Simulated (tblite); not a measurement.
Geometry relaxation, with input and output: C5H18BNSi (part 1 of 2)

C5H18BNSi, computed with GFN2-xTB geometry optimisation, gas phase (tblite 0.8.0).

It belongs to a series of runs on one base structure; here: CH2 inserted into a Si-C bond.

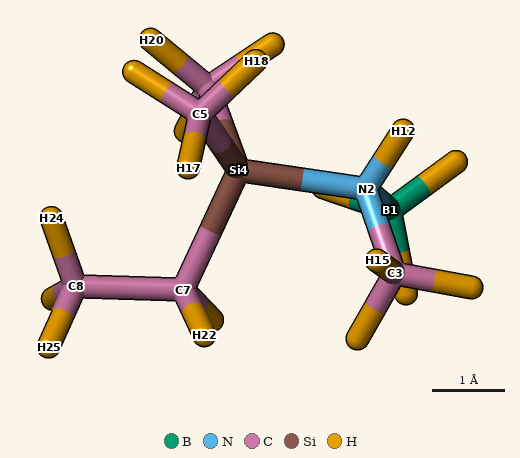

The input geometry (stick view, seen at a tilt; atoms are numbered from 1 in the order of the input).

## Key numbers

| quantity | value |
| --- | --- |
| outcome | converged |
| total energy | −701.3239 eV |
| hardware | 1 CPU thread, shared host |
| wall time | 1.6 s |
| peak memory | 0.18 GiB |

## Input file
```
{"job": {"kind": "relax", "xc": "GFN2-xTB", "basis": "xTB"}, "charge": 0, "multiplicity": 1}
B      2.011800    -0.590500    -1.006400
N      1.543700     0.283700     0.169300
C      1.857000    -0.470600     1.380700
Si    -0.223300     0.508800    -0.049300
C     -0.888100     1.878600     1.022300
C     -0.498500     0.981100    -1.818300
C     -1.004600    -1.140400     0.323100
C     -2.496200    -1.143500     0.134400
H      2.969600    -0.084300    -1.477900
H      2.222000    -1.697300    -0.621400
H      1.150500    -0.604400    -1.845800
H      2.049200     1.181500     0.199800
H      2.932100    -0.674800     1.458100
H      1.356800    -1.469200     1.361500
H      1.514600     0.135300     2.260000
H     -1.774700     2.298900     0.493400
H     -1.141700     1.514300     2.025800
H     -0.123600     2.669800     1.014800
H      0.429000     1.453500    -2.186000
H     -1.317400     1.712500    -1.857100
H     -0.745100     0.059900    -2.375200
H     -0.801100    -1.354500     1.404100
H     -0.524700    -1.905100    -0.309100
H     -2.851100    -0.117900     0.067400
H     -2.946400    -1.655500     1.022800
H     -2.720700    -1.747100    -0.777700
```

The first line tells a small driver script what to run in tblite; the rest is the geometry in Å.

Launch command:
```bash
OMP_NUM_THREADS=1 python <driver script> task.json out
```

## Log
```
step      E/eV     max force
  0    -700.16108    2.043
  1    -700.41950    1.060
  2    -700.57309    0.707
  3    -700.67121    0.759
  4    -700.77610    0.671
  5    -700.83184    0.467
  6    -700.87708    0.391
  7    -700.90963    0.465
  8    -700.93201    0.440
  9    -700.95223    0.310
 10    -700.96976    0.259
 11    -700.98401    0.296
 12    -700.99792    0.360
 13    -701.01178    0.406
 14    -701.02613    0.341
 15    -701.04003    0.225
 16    -701.05113    0.225
 17    -701.06000    0.258
 18    -701.06838    0.298
 19    -701.07673    0.261
 20    -701.08470    0.199
 21    -701.09106    0.187
 22    -701.09592    0.148
 23    -701.10094    0.165
 24    -701.10716    0.194
 25    -701.11454    0.186
 26    -701.12223    0.205
 27    -701.12906    0.167
 28    -701.13509    0.183
 29    -701.14132    0.189
 30    -701.14788    0.245
 31    -701.15405    0.247
 32    -701.15906    0.153
 33    -701.16289    0.143
 34    -701.16651    0.139
 35    -701.17061    0.188
 36    -701.17460    0.166
 37    -701.17812    0.179
 38    -701.18170    0.174
 39    -701.18594    0.174
 40    -701.19097    0.212
 41    -701.19657    0.191
 42    -701.20220    0.249
 43    -701.20567    0.226
 44    -701.20987    0.194
 45    -701.21296    0.142
 46    -701.21666    0.107
 47    -701.21871    0.117
 48    -701.22264    0.133
 49    -701.22664    0.151
 50    -701.23147    0.142
 51    -701.23612    0.149
 52    -701.24086    0.193
 53    -701.24457    0.297
 54    -701.24949    0.255
 55    -701.25486    0.171
 56    -701.26248    0.111
 57    -701.26636    0.127
 58    -701.27153    0.128
 59    -701.27414    0.091
 60    -701.27641    0.069
 61    -701.27848    0.105
 62    -701.28031    0.120
 63    -701.28202    0.089
 64    -701.28316    0.075
 65    -701.28402    0.078
 66    -701.28534    0.127
 67    -701.28706    0.161
 68    -701.28889    0.127
 69    -701.29032    0.078
 70    -701.29146    0.078
 71    -701.29272    0.099
 72    -701.29415    0.119
 73    -701.29535    0.079
 74    -701.29613    0.056
 75    -701.29675    0.073
 76    -701.29745    0.090
 77    -701.29832    0.093
 78    -701.29917    0.057
 79    -701.29981    0.067
 80    -701.30049    0.076
 81    -701.30150    0.097
 82    -701.30267    0.094
 83    -701.30373    0.074
 84    -701.30463    0.068
 85    -701.30550    0.075
 86    -701.30638    0.066
 87    -701.30701    0.049
 88    -701.30732    0.042
 89    -701.30751    0.040
 90    -701.30774    0.047
 91    -701.30801    0.041
 92    -701.30826    0.038
 93    -701.30847    0.033
 94    -701.30866    0.037
 95    -701.30886    0.051
 96    -701.30903    0.042
 97    -701.30918    0.025
 98    -701.30930    0.021
 99    -701.30943    0.032
100    -701.30960    0.039
101    -701.30981    0.034
102    -701.31004    0.031
103    -701.31027    0.033
104    -701.31052    0.037
105    -701.31079    0.036
106    -701.31105    0.029
107    -701.31128    0.030
108    -701.31150    0.035
109    -701.31178    0.050
110    -701.31214    0.047
111    -701.31248    0.031
112    -701.31270    0.026
113    -701.31282    0.024
114    -701.31291    0.024
115    -701.31301    0.021
116    -701.31311    0.021
117    -701.31321    0.021
118    -701.31329    0.020
119    -701.31340    0.027
120    -701.31358    0.028
121    -701.31380    0.031
122    -701.31406    0.036
123    -701.31432    0.041
124    -701.31463    0.044
125    -701.31498    0.038
126    -701.31538    0.048
127    -701.31565    0.069
128    -701.31593    0.080
129    -701.31638    0.051
130    -701.31688    0.049
131    -701.31720    0.051
132    -701.31749    0.046
133    -701.31773    0.035
134    -701.31787    0.055
135    -701.31805    0.027
136    -701.31817    0.020
137    -701.31841    0.031
138    -701.31848    0.030
139    -701.31872    0.031
140    -701.31889    0.030
141    -701.31916    0.031
142    -701.31943    0.035
143    -701.31948    0.080
144    -701.31984    0.026
145    -701.31999    0.026
146    -701.32021    0.024
147    -701.32031    0.021
148    -701.32045    0.022
149    -701.32054    0.029
150    -701.32066    0.032
151    -701.32076    0.024
152    -701.32084    0.016
153    -701.32090    0.017
154    -701.32096    0.023
155    -701.32104    0.025
156    -701.32115    0.022
157    -701.32136    0.020
158    -701.32146    0.019
159    -701.32161    0.022
160    -701.32171    0.021
161    -701.32182    0.034
162    -701.32192    0.025
163    -701.32200    0.014
164    -701.32206    0.012
165    -701.32211    0.016
166    -701.32216    0.018
167    -701.32220    0.012
168    -701.32223    0.011
169    -701.32226    0.012
170    -701.32229    0.015
171    -701.32232    0.016
172    -701.32236    0.015
173    -701.32242    0.016
174    -701.32248    0.017
175    -701.32256    0.018
176    -701.32266    0.023
177    -701.32279    0.026
178    -701.32296    0.030
179    -701.32315    0.033
180    -701.32330    0.024
181    -701.32342    0.020
182    -701.32352    0.021
183    -701.32361    0.019
184    -701.32369    0.015
185    -701.32375    0.014
186    -701.32379    0.013
187    -701.32382    0.013
188    -701.32386    0.012
189    -701.32388    0.009
```

## Trajectory as extended XYZ (Å, eV, eV/Å), 8 of the 190 frames kept, from step=0 to step=189
```
26
Properties=species:S:1:pos:R:3:forces:R:3 step=0 energy=-700.16108
B     2.0118   -0.5905   -1.0064    0.5140  -0.7630  -1.8240
N     1.5437    0.2837    0.1693   -0.2430   0.4080   1.5050
C     1.8570   -0.4706    1.3807   -0.2420   0.2600   0.9890
Si   -0.2233    0.5088   -0.0493    0.3590  -0.3710  -0.1510
C    -0.8881    1.8786    1.0223   -0.2840   0.7910  -0.0720
C    -0.4985    0.9811   -1.8183   -0.2710   0.6140  -0.6710
C    -1.0046   -1.1404    0.3231    0.9070  -0.6970   1.0520
C    -2.4962   -1.1435    0.1344   -0.7650  -1.1200   0.0720
H     2.9696   -0.0843   -1.4779    0.4950   0.0640  -0.0910
H     2.2220   -1.6973   -0.6214    0.0880  -0.0850  -0.1050
H     1.1505   -0.6044   -1.8458    0.4780  -0.4810   0.0330
H     2.0492    1.1815    0.1998   -0.2380  -0.6770  -0.0540
H     2.9321   -0.6748    1.4581   -0.2450   0.2450  -0.0380
H     1.3568   -1.4692    1.3615    0.3250   1.0420   0.0490
H     1.5146    0.1353    2.2600    0.3150  -0.6810  -0.2990
H    -1.7747    2.2989    0.4934    0.5640  -0.3010   0.8550
H    -1.1417    1.5143    2.0258    0.0510   0.6540  -0.3720
H    -0.1236    2.6698    1.0148   -0.5150  -0.0920   0.5680
H     0.4290    1.4535   -2.1860   -0.7270  -0.3300  -0.2690
H    -1.3174    1.7125   -1.8571    0.2150  -0.3030  -0.4590
H    -0.7451    0.0599   -2.3752    0.1020   0.9770  -0.0820
H    -0.8011   -1.3545    1.4041   -0.0040  -0.2170  -0.8440
H    -0.5247   -1.9051   -0.3091   -0.1460   0.1340   0.5500
H    -2.8511   -0.1179    0.0674   -0.4130  -0.3600  -0.1260
H    -2.9464   -1.6555    1.0228   -0.0480   0.4950  -0.9520
H    -2.7207   -1.7471   -0.7777   -0.2750   0.7950   0.7350
26
Properties=species:S:1:pos:R:3:forces:R:3 step=27 energy=-701.12906
B     2.2665   -0.7517   -1.0824    0.1090  -0.0240  -0.0800
N     1.4989    0.1626    0.1108   -0.1060   0.0650  -0.0160
C     1.8768   -0.3341    1.4309    0.0490  -0.0320  -0.1030
Si   -0.2682    0.4564   -0.1246   -0.0890  -0.0290   0.0180
C    -0.7879    1.8488    1.0823    0.0230   0.0090  -0.0440
C    -0.5845    1.0945   -1.8801    0.0010   0.0220  -0.0010
C    -1.1496   -1.1559    0.3789    0.0040  -0.0290   0.0210
C    -2.6606   -1.2159    0.1215    0.0210   0.0010   0.0100
H     3.2486   -0.1225   -1.3493    0.0220  -0.0450   0.0000
H     2.5325   -1.8132   -0.6094   -0.1030   0.0490   0.0220
H     1.5425   -0.8559   -2.0251   -0.0530   0.0670   0.1380
H     1.9803    1.0412   -0.0428   -0.0110  -0.0110   0.0420
H     2.9589   -0.4096    1.4729    0.1190   0.0440   0.1080
H     1.4801   -1.3385    1.5439   -0.0620  -0.0120   0.0620
H     1.5159    0.2956    2.2514    0.0080   0.0090  -0.1490
H    -1.7175    2.2847    0.7316   -0.0560  -0.0110   0.0970
H    -0.9513    1.4920    2.0953    0.0130   0.0350  -0.0330
H    -0.0661    2.6589    1.1207    0.0620   0.0040   0.0470
H     0.2909    1.5830   -2.2917    0.0730  -0.0470  -0.0530
H    -1.3901    1.8207   -1.8827   -0.0880  -0.0150  -0.0320
H    -0.8576    0.2840   -2.5454    0.0230   0.0230  -0.0580
H    -0.9752   -1.2932    1.4482   -0.0440  -0.0530   0.0260
H    -0.6630   -1.9931   -0.1214   -0.0360  -0.0530   0.0180
H    -3.1303   -0.2381    0.2044    0.0800  -0.0020   0.0300
H    -3.1395   -1.8719    0.8458    0.0010  -0.0460  -0.0490
H    -2.8716   -1.6062   -0.8705    0.0380   0.0780  -0.0200
26
Properties=species:S:1:pos:R:3:forces:R:3 step=54 energy=-701.24949
B     2.1942   -0.8131   -1.0473    0.0610  -0.0670  -0.0570
N     1.4837    0.1834    0.0770    0.1140  -0.0120  -0.0910
C     1.9374   -0.1454    1.4235   -0.0130  -0.0130  -0.0130
Si   -0.2941    0.4160   -0.1071    0.0320   0.0620   0.1080
C    -0.7090    1.7957    1.1605   -0.0560   0.0120  -0.0720
C    -0.6094    1.0124   -1.8866   -0.0340  -0.0060   0.0770
C    -1.1688   -1.2016    0.3931   -0.0320   0.0590  -0.0100
C    -2.6535   -1.1876    0.0355   -0.1050  -0.0810  -0.0620
H     3.3224   -0.3996   -1.1474   -0.1560  -0.2000   0.0260
H     2.1149   -1.9262   -0.6211    0.0810   0.0810   0.0310
H     1.5814   -0.7074   -2.0696    0.0910   0.0800   0.0990
H     1.9201    1.0576   -0.1881    0.0680   0.0420   0.0040
H     3.0240   -0.1890    1.4668    0.0280   0.0740  -0.1090
H     1.5708   -1.1305    1.6958   -0.0990  -0.0310  -0.0240
H     1.5735    0.5875    2.1434    0.0450   0.0100   0.1050
H    -1.6954    2.1945    0.9442    0.0050   0.0220   0.0880
H    -0.7214    1.4302    2.1873   -0.0150   0.0570  -0.1410
H    -0.0097    2.6296    1.1085   -0.0540  -0.0720   0.0180
H     0.2455    1.5428   -2.2975   -0.0090  -0.0440   0.0400
H    -1.4656    1.6775   -1.9378   -0.0510  -0.0090   0.0060
H    -0.8052    0.1647   -2.5359    0.0110   0.0420  -0.0190
H    -1.0874   -1.3574    1.4719    0.0680  -0.0370  -0.0430
H    -0.6806   -2.0493   -0.0927   -0.0520   0.0610   0.0170
H    -3.1757   -0.3890    0.5629    0.0780  -0.0600  -0.0530
H    -3.1175   -2.1344    0.3077   -0.0190   0.0260   0.0030
H    -2.7954   -1.0390   -1.0336    0.0120   0.0040   0.0740
```

Hardware used: one thread of Arm Neoverse V2. The machine was shared with other jobs.
